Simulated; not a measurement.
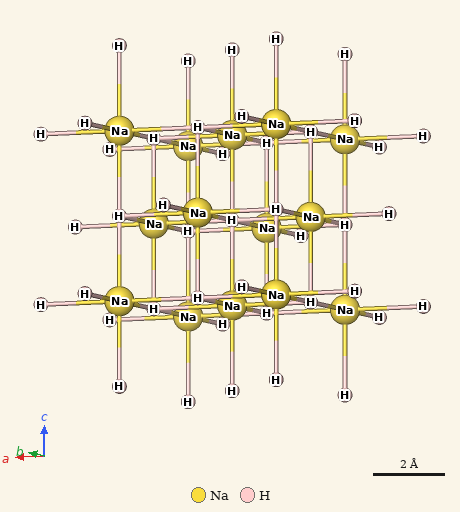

This is a crystal of NaH (a generated structure, set up in Fm-3m). A ball-and-stick model of the conventional cell (4 times the calculation's cell), seen from a free direction. Lengths and directions refer to the drawn axes.

Method: DFT, PBE, all-electron PAW with datasets made for the crystal, scalar-relativistic. Settings: plane-wave cutoff 160 eV; k-point mesh 12 × 12 × 12; occupations fermi dirac; smearing width 0.08 eV; no spin polarisation.

Now this is done to it. All lengths are scaled by +2.0 % (volume +6.0 %), the atoms keeping their fractional coordinates. No relaxation follows.

### Predict the response.

Some distances before and after: H–Na 2.416 → 2.463 Å. The space group stays Fm-3m (No. 225). Energy change: +3.2 meV per atom. Pressure: 0.0 GPa before, −1.2 GPa after. All forces vanish by symmetry. The gap on the k-mesh: 3.76 eV before, 3.67 eV after.

The changed structure in the same view:

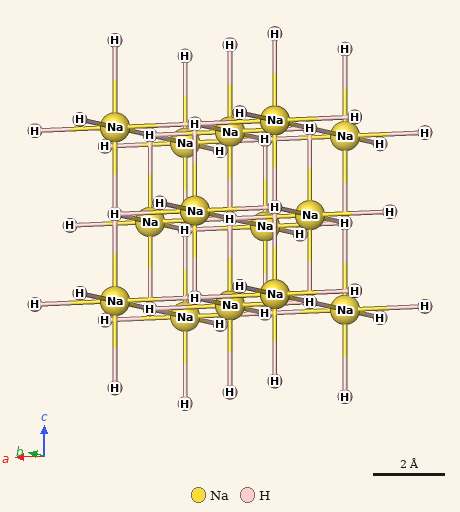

Of two timed runs behind this (inputs of 2 atoms), the shorter needed 4.5 s of wall time and the longer 7 s, on one thread (processor not recorded). The program was a development build.
